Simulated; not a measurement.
## NaCl (001) on SrMoO3(001): work function and capacitance

How does NaCl (001) on SrMoO3(001) act as a gate dielectric or work-function layer?

Program: an electronic-structure code. Level of theory: plane-wave DFT, PBE-D3(BJ), built-in PAW, in the first sound run; inputs show where later runs differ. Results are calculated unless marked as measured.

### 1. The starting structure

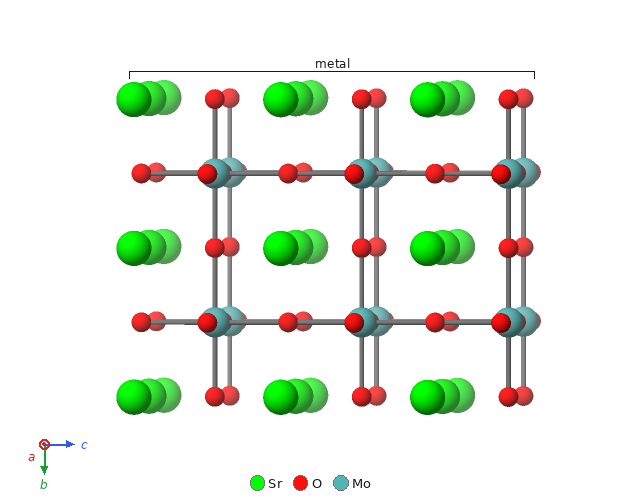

Start, viewed from the side, with the c axis across the page; strontium green, oxygen red, molybdenum teal. 2×2×1 cells are drawn. Some periodic images of atoms are drawn too.

The cell holds 15 atoms: 3 Sr, 9 O and 3 Mo. Its edges and angles: a = 3.988 Å, b = 3.988 Å, c = 27.889 Å, α = 90.0°, β = 90.0°, γ = 90.0°. Vacuum lies along c.

### 2. The bare metal

The metal alone, strained to the film's lattice, gives the work function from which the change is counted. The dipole correction removes the false field that a one-sided slab makes across the periodic vacuum, so each face gets a flat vacuum level of its own.

Contents of input.yaml:

```yaml
crystal:
  lattice:
    - [3.98808225, 0.0, 0.0]
    - [0.0, 3.98808225, 0.0]
    - [0.0, 0.0, 27.8889831199]
  atoms:
    - { symbol: Sr, position: [0.0, 0.0, 0.322708073] }
    - { symbol: O, position: [0.5, 0.5, 0.322708073] }
    - { symbol: Mo, position: [0.5, 0.5, 0.3936248438] }
    - { symbol: O, position: [0.0, 0.5, 0.3936248438] }
    - { symbol: O, position: [0.5, 0.0, 0.3936248438] }
    - { symbol: Sr, position: [0.0, 0.0, 0.4645416146] }
    - { symbol: O, position: [0.5, 0.5, 0.4645416146] }
    - { symbol: Mo, position: [0.5, 0.5, 0.5354583854] }
    - { symbol: O, position: [0.0, 0.5, 0.5354583854] }
    - { symbol: O, position: [0.5, 0.0, 0.5354583854] }
    - { symbol: Sr, position: [0.0, 0.0, 0.6063751562] }
    - { symbol: O, position: [0.5, 0.5, 0.6063751562] }
    - { symbol: Mo, position: [0.5, 0.5, 0.677291927] }
    - { symbol: O, position: [0.0, 0.5, 0.677291927] }
    - { symbol: O, position: [0.5, 0.0, 0.677291927] }
kpoints:
  mp_grid: { grid: [8, 8, 1] }
hamiltonian:
  xc: pbe
  dispersion: d3bj
scf:
  occupations: { method: fermi_dirac, width: 0.1 }
  convergence: { dr2_threshold: 1.0e-09 }
efield:
  axis: 3
  dipole_correction: true
  ramp_position: 0.97
  ramp_width: 0.06
relax:
  f_tol: 0.005
  max_steps: 90
  constraints: [{ sites: [0, 1, 2, 3, 4, 5, 6] }]
output:
  write_potential: true
  write_density: true
  volumetric_format: npy
```

Launch:

```bash
> dft run input.yaml --threads 4 --pin off --max-ram 8192MiB --backend cpu --events-out ev --progress --plain --runs-dir out
```

Numbers of over 12 decimals in the logs are rounded to 6 here.

Output:

```text
Engine: dft, x86_64-unknown-linux-gnu
Pseudopotentials: kind: paw
Pseudopotential: Sr, paw, valence charge 10, recommended cutoff 420 eV (normal), Sr.paw
Pseudopotential: O, paw, valence charge 6, recommended cutoff 420 eV (normal), O.paw
Pseudopotential: Mo, paw, valence charge 14, recommended cutoff 420 eV (normal), Mo.paw
Functional definition: PBE
  parameter kappa = 0.804
  parameter beta = 0.066725
  exchange = pbe_x(kappa = kappa, mu = beta*pi^2/3)
  correlation = pbe_c(beta = beta)
Crystal: 15 atoms, lattice volume = 443.569 Å³
Basis set: ecut = 420 eV, 8693 PW (Γ), exchange–correlation on 54×54×384 points (8 copies of the dense FFT grid, shifted against one another)
Bands: 78, of which v1, the nominal top of the filled ones, is band 63 counted from 1 (62 counted from 0)
Symmetry: 8 space group operations
Space group: P4mm (ITA 99), of the structure as read, at distance tolerance 7.6e-5 Å
k-points: 15 of 64
Non-local potential: Sr, projectors of the file, l = 0: 3, l = 1: 2, l = 2: 2
Non-local potential: O, projectors of the file, l = 0: 2, l = 1: 2, l = 2: 1
Non-local potential: Mo, projectors of the file, l = 0: 3, l = 1: 2, l = 2: 2, l = 3: 1
PAW form: soft (Blöchl's): semilocal exchange-correlation on the pseudo side does not see the compensation charge
PAW one-centre angular grid: Sr, 110 points (default); XC on 64 Gauss nodes
PAW one-centre angular grid: O, 110 points (default); XC on 64 Gauss nodes
PAW one-centre angular grid: Mo, 590 points (default); XC on 64 Gauss nodes
Initial density: superposition of atomic densities (neutral atoms: chi_scale 0, normalization atom), corrected by the library's trained network
Initial wavefunctions: pseudopotential atomic-orbital guess
Functional: x = pbe(κ = 0.804, μ = 0.219515), c = pbe(β = 0.066725)
SCF iter   1: F=—  HF=-30622.035139 eV  |F-HF|=—  |Δ(HF+E_count)|=         —  Δρ=4.20e-3  dr2=2.93e-1  ethr=1.77e-3  p=-0.100 e·Å  D=-4.08e-2 V/Å  ΔV_dip=1.14 eV  dr2_dipole=1.52e-1  V_vac-E_F(+/−)=3.08/1.94 eV  ⟨swp⟩=14.1  Hψ=7262  notcnv=0  defer=2
efield: sawtooth ramp at fractional position 0.9700 (set: `efield.ramp_position`, or a place that a band, a saddle search or an elastic batch's reference lends), width 0.0600; the density the first Hamiltonian is built on has a dipole p = -0.100 e·Å; the dipole correction subtracts the counter field D = -4.08e-2 V/Å, which shifts the + side's vacuum level by +1.14 eV against the − side's; the planar-averaged density in the ramp window peaks in size at 2.6e-5 e/Å³
preconditioner: auto → LDOS  [metal: Δε(μ)=0.064 eV  Ē_g=12.214 eV  σ=0.100 eV  W_gap=0.16  n_scr=70 (ndim 8)  ℏωp=17.3 eV  f_vac=0.537  D(μ)=4.54/eV (n_scr^D=12)  β→1.0]
SCF iter   2: F=—  HF=-30622.030503 eV  |F-HF|=—  |Δ(HF+E_count)|=   4.64e-3  Δρ=3.46e-3  dr2=9.01e-2  ethr=2.32e-4  p=-0.076 e·Å  D=-3.10e-2 V/Å  ΔV_dip=0.87 eV  dr2_dipole=9.60e-3  V_vac-E_F(+/−)=2.92/2.05 eV  ⟨swp⟩=2.2  Hψ=1984  notcnv=0  defer=13
SCF iter   3: F=—  HF=-30622.022985 eV  |F-HF|=—  |Δ(HF+E_count)|=   7.52e-3  Δρ=8.50e-4  dr2=3.21e-3  ethr=7.15e-5  p=-0.073 e·Å  D=-2.97e-2 V/Å  ΔV_dip=0.83 eV  dr2_dipole=3.49e-5  V_vac-E_F(+/−)=2.89/2.06 eV  ⟨swp⟩=2.0  Hψ=1858  notcnv=0  defer=13
SCF iter   4: F=—  HF=-30622.022577 eV  |F-HF|=—  |Δ(HF+E_count)|=   4.08e-4  Δρ=1.97e-4  dr2=2.23e-4  ethr=2.55e-6  p=-0.072 e·Å  D=-2.94e-2 V/Å  ΔV_dip=0.82 eV  dr2_dipole=1.04e-4  V_vac-E_F(+/−)=2.89/2.07 eV  ⟨swp⟩=2.0  Hψ=1967  notcnv=0  defer=13
SCF iter   5: F=—  HF=-30622.022673 eV  |F-HF|=—  |Δ(HF+E_count)|=   9.61e-5  Δρ=6.19e-5  dr2=5.63e-5  ethr=1.77e-7  p=-0.070 e·Å  D=-2.86e-2 V/Å  ΔV_dip=0.80 eV  dr2_dipole=1.35e-7  V_vac-E_F(+/−)=2.88/2.08 eV  ⟨swp⟩=2.2  Hψ=1934  notcnv=0  defer=13
SCF iter   6: F=—  HF=-30622.024644 eV  |F-HF|=—  |Δ(HF+E_count)|=   1.97e-3  Δρ=2.50e-5  dr2=1.27e-5  ethr=4.46e-8  p=-0.069 e·Å  D=-2.82e-2 V/Å  ΔV_dip=0.79 eV  dr2_dipole=1.38e-6  V_vac-E_F(+/−)=2.88/2.09 eV  ⟨swp⟩=2.3  Hψ=2091  notcnv=0  defer=13
SCF iter   7: F=—  HF=-30622.024661 eV  |F-HF|=—  |Δ(HF+E_count)|=   1.70e-5  Δρ=2.60e-5  dr2=5.00e-6  ethr=1.01e-8  p=-0.068 e·Å  D=-2.78e-2 V/Å  ΔV_dip=0.77 eV  dr2_dipole=1.70e-6  V_vac-E_F(+/−)=2.88/2.10 eV  ⟨swp⟩=2.7  Hψ=1810  notcnv=0  defer=13
SCF iter   8: F=—  HF=-30622.025427 eV  |F-HF|=—  |Δ(HF+E_count)|=   7.65e-4  Δρ=1.25e-5  dr2=1.01e-6  ethr=3.96e-9  p=-0.067 e·Å  D=-2.75e-2 V/Å  ΔV_dip=0.77 eV  dr2_dipole=3.16e-7  V_vac-E_F(+/−)=2.88/2.11 eV  ⟨swp⟩=2.7  Hψ=1763  notcnv=0  defer=11
SCF iter   9: F=—  HF=-30622.025427 eV  |F-HF|=—  |Δ(HF+E_count)|=   2.84e-7  Δρ=4.75e-6  dr2=1.08e-7  ethr=7.98e-10  p=-0.067 e·Å  D=-2.74e-2 V/Å  ΔV_dip=0.76 eV  dr2_dipole=1.52e-10  V_vac-E_F(+/−)=2.88/2.11 eV  ⟨swp⟩=2.4  Hψ=1816  notcnv=0  defer=11
SCF iter  10: F=—  HF=-30622.025427 eV  |F-HF|=—  |Δ(HF+E_count)|=   1.12e-7  Δρ=1.61e-6  dr2=1.66e-8  ethr=8.57e-11  p=-0.067 e·Å  D=-2.74e-2 V/Å  ΔV_dip=0.76 eV  dr2_dipole=3.41e-10  V_vac-E_F(+/−)=2.88/2.11 eV  ⟨swp⟩=2.5  Hψ=1846  notcnv=0  defer=11
SCF iter  11: F=—  HF=-30622.025427 eV  |F-HF|=—  |Δ(HF+E_count)|=   1.16e-8  Δρ=6.24e-7  dr2=4.31e-9  ethr=1.31e-11  p=-0.067 e·Å  D=-2.74e-2 V/Å  ΔV_dip=0.76 eV  dr2_dipole=1.33e-9  V_vac-E_F(+/−)=2.88/2.11 eV  ⟨swp⟩=2.6  Hψ=1825  notcnv=0  defer=11
SCF iter  12: F=—  HF=-30622.025427 eV  |F-HF|=—  |Δ(HF+E_count)|=   2.25e-9  Δρ=2.57e-7  dr2=1.35e-9  ethr=3.42e-12  p=-0.067 e·Å  D=-2.74e-2 V/Å  ΔV_dip=0.76 eV  dr2_dipole=8.15e-10  V_vac-E_F(+/−)=2.88/2.11 eV  ⟨swp⟩=2.5  Hψ=1650  notcnv=0  defer=11
SCF iter  13: F=-30622.025427 eV  HF=-30622.025427 eV  |F-HF|=7.28e-11  |Δ(HF+E_count)|=  4.15e-10  Δρ=1.11e-7  dr2=1.95e-10  ethr=1.00e-12  p=-0.067 e·Å  D=-2.74e-2 V/Å  ΔV_dip=0.76 eV  dr2_dipole=1.02e-10  V_vac-E_F(+/−)=2.88/2.11 eV  ⟨swp⟩=9.1  Hψ=7448  notcnv=0
WARN: efield: at this solve's end the planar-averaged density reaches 1.12e-5 e/Å³ inside the ramp window [0.9341, 0.0659] (bound 1e-5 e/Å³); the window's nearer edge stands 7.16 Å from this solve's nearest atom along the axis. Its work functions, free energy, forces, stress, dipole, levels and responses can be off, and this figure does not tell by how much. A short vacuum, a low `basis.ecutwfc` or `basis.ecutrho_ratio` and negative occupations (`scf.occupations.method`) can put density there. See the manual's quickstart, § The vacuum guard
SCF 1 converged in 13 iterations: F = -30622.025427 eV  dr2 = 1.95e-10
  greatest PAW one-centre occupation: 0.998 electrons in one spin orbital (limit 2), on the Mo atom at site 7 (counted from 0), in its partial waves of l = 0
[...]
relax step   5: F+E_penalty+E_count = -30622.11962144 eV  Δ(F+E_penalty+E_count) = -1.447e-5 eV  max|allowed force component| = 1.229e-2 eV/Å  Δτ_max = 0.0024 Å  (8 SCF iters, accepted)
SCF iter   1: F=—  HF=-30622.116377 eV  |F-HF|=—  |Δ(HF+E_count)|=         —  Δρ=4.24e-5  dr2=2.01e-5  ethr=1.91e-7  p=-0.076 e·Å  D=-3.10e-2 V/Å  ΔV_dip=0.86 eV  dr2_dipole=3.94e-6  V_vac-E_F(+/−)=2.96/2.10 eV  ⟨swp⟩=2.1  Hψ=1934  notcnv=0  defer=14
efield: sawtooth ramp at fractional position 0.9700 (set: `efield.ramp_position`, or a place that a band, a saddle search or an elastic batch's reference lends), width 0.0600; the density the first Hamiltonian is built on has a dipole p = -0.076 e·Å; the dipole correction subtracts the counter field D = -3.10e-2 V/Å, which shifts the + side's vacuum level by +0.86 eV against the − side's; the planar-averaged density in the ramp window peaks in size at 1.1e-5 e/Å³
preconditioner: auto → LDOS  [metal: Δε(μ)=0.119 eV  Ē_g=12.288 eV  σ=0.100 eV  W_gap=0.28  n_scr=70 (ndim 8)  ℏωp=17.3 eV  f_vac=0.539  D(μ)=4.81/eV (n_scr^D=12)  β→1.0]
SCF iter   2: F=—  HF=-30622.118882 eV  |F-HF|=—  |Δ(HF+E_count)|=   2.50e-3  Δρ=2.99e-5  dr2=9.01e-6  ethr=1.60e-8  p=-0.076 e·Å  D=-3.11e-2 V/Å  ΔV_dip=0.87 eV  dr2_dipole=8.09e-7  V_vac-E_F(+/−)=2.96/2.10 eV  ⟨swp⟩=2.1  Hψ=2313  notcnv=0  defer=14
SCF iter   3: F=—  HF=-30622.119628 eV  |F-HF|=—  |Δ(HF+E_count)|=   7.47e-4  Δρ=7.72e-6  dr2=1.89e-7  ethr=7.15e-9  p=-0.076 e·Å  D=-3.10e-2 V/Å  ΔV_dip=0.87 eV  dr2_dipole=1.25e-9  V_vac-E_F(+/−)=2.96/2.10 eV  ⟨swp⟩=2.0  Hψ=2069  notcnv=0  defer=14
SCF iter   4: F=—  HF=-30622.119628 eV  |F-HF|=—  |Δ(HF+E_count)|=   4.54e-8  Δρ=2.90e-6  dr2=2.85e-8  ethr=1.50e-10  p=-0.076 e·Å  D=-3.10e-2 V/Å  ΔV_dip=0.87 eV  dr2_dipole=2.37e-9  V_vac-E_F(+/−)=2.96/2.10 eV  ⟨swp⟩=2.5  Hψ=2128  notcnv=0  defer=14
SCF iter   5: F=—  HF=-30622.119628 eV  |F-HF|=—  |Δ(HF+E_count)|=   9.81e-9  Δρ=1.24e-6  dr2=7.38e-9  ethr=2.26e-11  p=-0.076 e·Å  D=-3.10e-2 V/Å  ΔV_dip=0.87 eV  dr2_dipole=4.27e-10  V_vac-E_F(+/−)=2.96/2.10 eV  ⟨swp⟩=2.0  Hψ=1875  notcnv=0  defer=14
SCF iter   6: F=-30622.119628 eV  HF=-30622.119628 eV  |F-HF|=7.64e-11  |Δ(HF+E_count)|=  7.53e-10  Δρ=1.99e-7  dr2=1.46e-10  ethr=1.00e-12  p=-0.076 e·Å  D=-3.10e-2 V/Å  ΔV_dip=0.87 eV  dr2_dipole=1.77e-11  V_vac-E_F(+/−)=2.96/2.10 eV  ⟨swp⟩=7.8  Hψ=8391  notcnv=0
WARN: efield: at this solve's end the planar-averaged density reaches 1.14e-5 e/Å³ inside the ramp window [0.9341, 0.0659] (bound 1e-5 e/Å³); the window's nearer edge stands 7.16 Å from this solve's nearest atom along the axis. Its work functions, free energy, forces, stress, dipole, levels and responses can be off, and this figure does not tell by how much. A short vacuum, a low `basis.ecutwfc` or `basis.ecutrho_ratio` and negative occupations (`scf.occupations.method`) can put density there. See the manual's quickstart, § The vacuum guard
SCF 6 converged in 6 iterations: F = -30622.119628 eV  dr2 = 1.46e-10
relax step   6: F+E_penalty+E_count = -30622.11962828 eV  Δ(F+E_penalty+E_count) = -6.846e-6 eV  max|allowed force component| = 2.804e-3 eV/Å  Δτ_max = 0.0006 Å  (6 SCF iters, accepted)
NSCF: frozen V_eff on 15 k-points
the band table was solved once a step of the walk had ended and its energy, with any forces and stress, was formed, with the checks that follow a solve (6197 applications of the Hamiltonian). They found nothing against the state; the energy, forces and stress were not computed again (output.eigenvalues in the input reference)
WARN: The output density's exchange-correlation potential varies sharply where the density is thin. Do not read a vacuum level from v_tot or v_xc, or from such a field of the output density. On a cell that repeats whose density bears no net charge and no dipole along the vacuum's axis use v_es (v_loc + v_h of the components); under efield.dipole_correction with no amplitude use v_es + v_field, which holds any externa [...]
SCF converged after 6 iterations
Free energy (F): -30622.119628 eV
Harris-Foulkes:  -30622.119628 eV  (|F-HF|=7.64e-11)
Internal energy: -30621.948897 eV  (E = F + TS)
E sigma→0 (E₀):  -30622.034263 eV
Entropy (-TS):   -0.170731 eV (-11.382 meV/atom)
Fermi energy:    4.439928 eV
Dipole field:    D = -0.031038 V/Å  (p = -0.076085 e·Å, saw-weighted, corrected)
Work function:   Φ+ = 2.9626 eV   Φ− = 2.0969 eV
Levels:          The Fermi level and band energies are counted from a zero that moves with the ramp; work functions are not
Vacuum region:   at the solve's end the planar-averaged density reaches 1.14e-5 e/Å³ inside the ramp window [0.9341, 0.0659] (bound 1e-5 e/Å³)
--- Per-component energies (eV) ---
  E_band       = -1682.385552
  E_kinetic    = 3632.138510
  E_local      = -149374.087975  (includes V_loc(G=0)·N_el)
  E_nonlocal   = 1462.353783
  E_hartree    = 72743.948103
  E_xc         = -1734.481136
  E_vxc        = -2020.563171  (∫ρ·V_xc dr)
  E_paw        = -19107.594714  (= ΣΔE_a)
  E_vpaw       = -871.032161  (= ΣTr[D̂ρ^β])
  E_aug_tail   = 0.022126  (compensation charges beyond the density's cutoff)
  E_efield     = 0.001181  (sawtooth field / dipole correction)
  E_vefield    = 0.886260  (∫n·V_field dr)
  E_ewald      = 61758.861041
  E_disp       = -3.109817  (pairwise vdW)
  E_smearing   = -0.170731  (= −TS)
  E_closure    = -0.000000  (closes the sum)
  Σ components = -30622.119628   (vs F -30622.119628, Δ=0.00e0)
--- Forces (eV/Å), atoms counted from 1 ---
  atom   1  Sr     0.00000000     0.00000000     0.88365488
  atom   2  O     -0.00000000     0.00000000    -0.97270887
  atom   3  Mo    -0.00000000     0.00000000    -0.22699437
  atom   4  O      0.00000000     0.00000000    -0.02456505
  atom   5  O      0.00000000     0.00000000    -0.02456505
  atom   6  Sr    -0.00000000     0.00000000     0.13581872
  atom   7  O     -0.00000000     0.00000000     0.22844027
  atom   8  Mo    -0.00000000     0.00000000     0.00280402
  atom   9  O      0.00000000     0.00000000    -0.00006454
  atom  10  O     -0.00000000     0.00000000    -0.00006454
  atom  11  Sr     0.00000000     0.00000000     0.00026418
  atom  12  O      0.00000000     0.00000000    -0.00165209
  atom  13  Mo     0.00000000     0.00000000     0.00057243
  atom  14  O      0.00000000     0.00000000    -0.00049911
  atom  15  O      0.00000000     0.00000000    -0.00049911
  max |Σ_I F_I| component: 5.82e-5 eV/Å
--- Band table (eV; the first three rows and the last of 15) ---
  k-point 0: bands = [... 59 lower, 0.8954, 2.5495, 2.6598, 2.9264, 2.9264, 2.9708, 3.9786, 3.9786, ... 11 higher]
  k-point 1: bands = [... 59 lower, 0.7690, 2.9201, 3.0311, 3.1093, 3.2573, 3.4395, 3.9921, 4.0708, ... 11 higher]
  k-point 2: bands = [... 59 lower, 0.8875, 2.9746, 3.9408, 3.9430, 4.0396, 4.0846, 4.3411, 4.4922, ... 11 higher]
  k-point 14: bands = [... 59 lower, 1.6685, 5.2691, 5.2691, 5.6437, 5.6437, 5.8943, 5.9400, 6.0384, ... 11 higher]
--- Relaxed structure (6 steps of the walk, 6 accepted, 0 SCFs on fresh bases) ---
  F+E_penalty+E_count = -30622.11962828 eV   max|allowed force component| = 2.804e-3 eV/Å
  atoms:
    - { symbol: Sr, position: [0.0, 0.0, 0.322708073] }
    - { symbol: O, position: [0.5, 0.5, 0.322708073] }
    - { symbol: Mo, position: [0.5, 0.5, 0.3936248438] }
    - { symbol: O, position: [0.0, 0.5, 0.3936248438] }
    - { symbol: O, position: [0.5, 0.0, 0.3936248438] }
    - { symbol: Sr, position: [0.0, 0.0, 0.4645416146] }
    - { symbol: O, position: [0.5, 0.5, 0.4645416146] }
    - { symbol: Mo, position: [0.5, 0.5, 0.534390] }
    - { symbol: O, position: [0, 0.5, 0.534585] }
    - { symbol: O, position: [0.5, 0.0, 0.534585] }
    - { symbol: Sr, position: [0, 0.0, 0.610459] }
    - { symbol: O, position: [0.5, 0.5, 0.605379] }
    - { symbol: Mo, position: [0.5, 0.5, 0.674354] }
    - { symbol: O, position: [0, 0.5, 0.676380] }
    - { symbol: O, position: [0.5, 0.0, 0.676380] }
```

It took 3.3 min on 4 threads of Intel Xeon at 2.50GHz (Skylake/Cascade Lake), shared host; peak memory 1.2 GiB.

This run has no spin polarisation, although Mo can carry a moment.

Relaxation path:

```csv
step,energy less that of the first step (eV),largest force component (eV/Å)
1,0.0000,1.7965
2,-0.0672,0.4484
3,-0.0939,0.0582
4,-0.0942,0.0096
5,-0.0942,0.0123
6,-0.0942,0.0028
```

The run keeps the 8 symmetry operations that it works with, so distortions that break them were not tested.

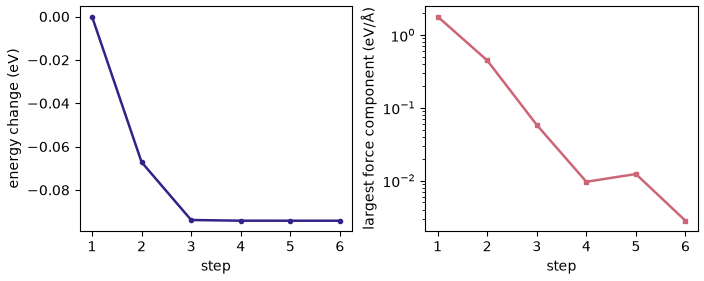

Energy and largest force along the relaxation.

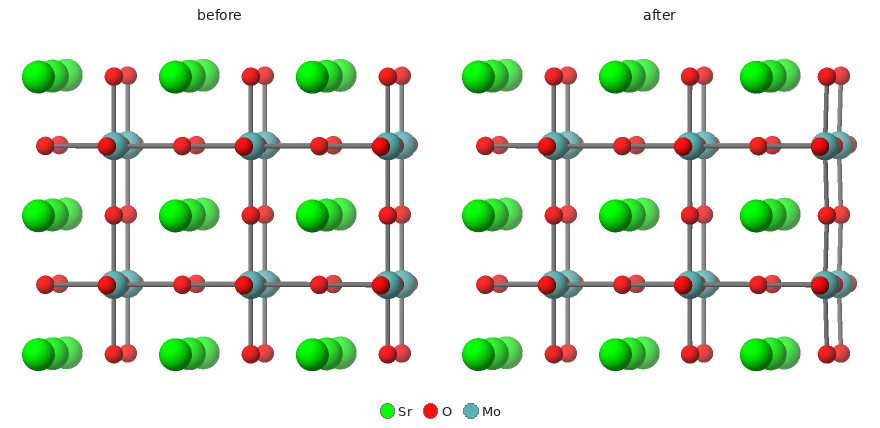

The structure before and after the relaxation, drawn at the same scale.

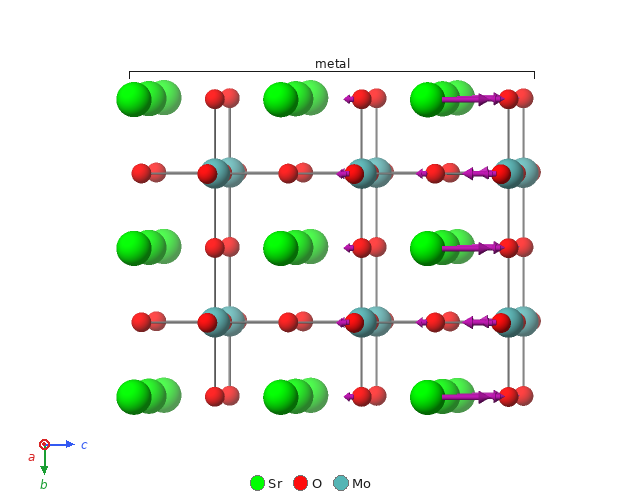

Displacements in the relaxation, exaggerated; the longest in the cell stands for 0.11 Å. 2×2×1 cells are drawn. Some periodic images of atoms are drawn too.

The atoms that moved most (Å):

```csv
atom,dx,dy,dz,length
Sr11,0.000,0.000,0.114,0.114
Mo13,0.000,0.000,-0.082,0.082
Mo8,0.000,0.000,-0.030,0.030
O12,0.000,0.000,-0.028,0.028
O14,0.000,0.000,-0.025,0.025
O15,0.000,0.000,-0.025,0.025
O10,0.000,0.000,-0.024,0.024
O9,0.000,0.000,-0.024,0.024
```

Numbers from this step:

| Item | Value |
| --- | --- |
| energy at zero smearing | -30622.0343 eV |
| work function, upper face | 2.963 eV |
| work function, lower face | 2.097 eV |
| dipole along the normal | -0.07608 e·Å |
| step between the vacuum levels | 0.8658 eV |

Running mean over 3.956 and then 2.82 Å of the planar mean; the ramp of the sawtooth is left out. Electron's electrostatic potential energy less the Fermi level against z:

```csv
z (Å),electron's electrostatic potential energy less the Fermi level (eV)
4,2.01
6,0.767
8,-4.21
10,-8.97
12,-9.95
14,-9.76
16,-9.70
18,-8.49
20,-2.75
22,2.27
24,2.96
```

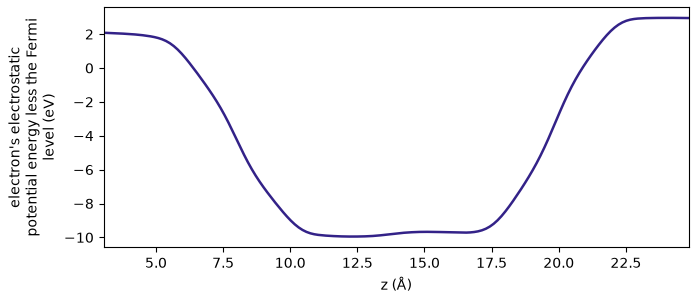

Electron's electrostatic potential energy less the Fermi level, plotted against z.

The relaxation took 6 steps and lowered the energy by 0.094 eV; the largest force on the free atoms ends at 0.0028 eV/Å.

The work function of the upper face is 2.96 eV.

[end of part 1 of 7]

[Logs are printed without paths, hosts, clocks, repeated set-up lines and the standing remarks that a program may print on its own settings, such as how far it seeks lower states.]

[Hosts, paths, dates, database ids (printed as entryN), source tags and the programs' standing remarks are cut or masked in the printed files.]

[Maps of the electrostatic potential energy from the program leave out the sawtooth potential of an applied field or a dipole correction, so their vacuum need not be flat; planar profiles and work functions include it.]
